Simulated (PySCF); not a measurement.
| atom | x (Å) | y (Å) | z (Å) |
| --- | --- | --- | --- |
| Si | -1.2398 | -0.1337 | 1.6561 |
| H | -2.1295 | -0.2277 | 2.8551 |
| Si | -1.3257 | 1.5857 | 0.0012 |
| H | -2.2872 | 2.7323 | -0.0012 |
| Si | -1.1464 | -0.0630 | -1.7187 |
| H | -1.9704 | -0.0999 | -2.9668 |
| Si | -1.0603 | -1.7828 | -0.0631 |
| H | -1.8228 | -3.0689 | -0.1151 |
| Si | 1.3210 | -1.5928 | 0.0069 |
| H | 2.2890 | -2.7333 | 0.0096 |
| Si | 1.1400 | 0.0549 | 1.7274 |
| H | 1.9658 | 0.1044 | 2.9738 |
| Si | 1.0558 | 1.7746 | 0.0724 |
| H | 1.8117 | 3.0646 | 0.1199 |
| Si | 1.2341 | 0.1271 | -1.6485 |
| H | 2.1303 | 0.2245 | -2.8424 |

Geometry: PBE0-D3(BJ)/def2-SVP.

The calculation used PBE0/pcSseg-1, SCF density, gas phase, non-relativistic in PySCF 2.14.0.

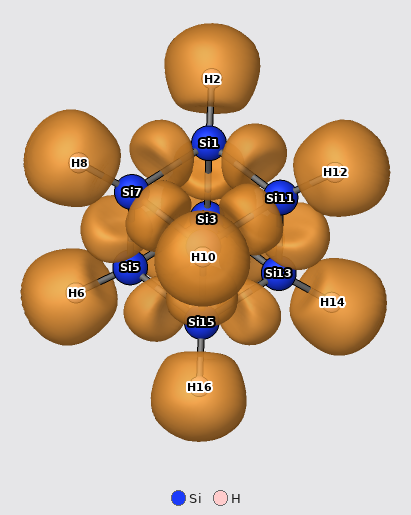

H8Si8 (Si8H8 cubane). Isosurface of the electron localisation function at 0.75 (orange), seen across its widest extent. Only the valence region is drawn (cores and ρ < 0.01 e/Å³ removed).

Describe the localisation domains.

Answer. The ELF exceeds this value in twelve regions between bonded Si–Si atoms (shared pairs) and eight regions around hydrogen nuclei.

Values along some short contacts:
Si–Si (2.39 Å): the ELF peaks at about 0.95 between the atoms (a covalent bond). Si–H (1.50 Å): the ELF climbs to about 1 towards the hydrogen, as it does in any bond to H.

The PBE0/pcSseg-1 NMR shielding run behind this (16 atoms in its input) needed 72 s (wall time) on one thread of Arm Neoverse V2, with a peak memory of 1.3 GiB. The host was shared, so the time is rough.
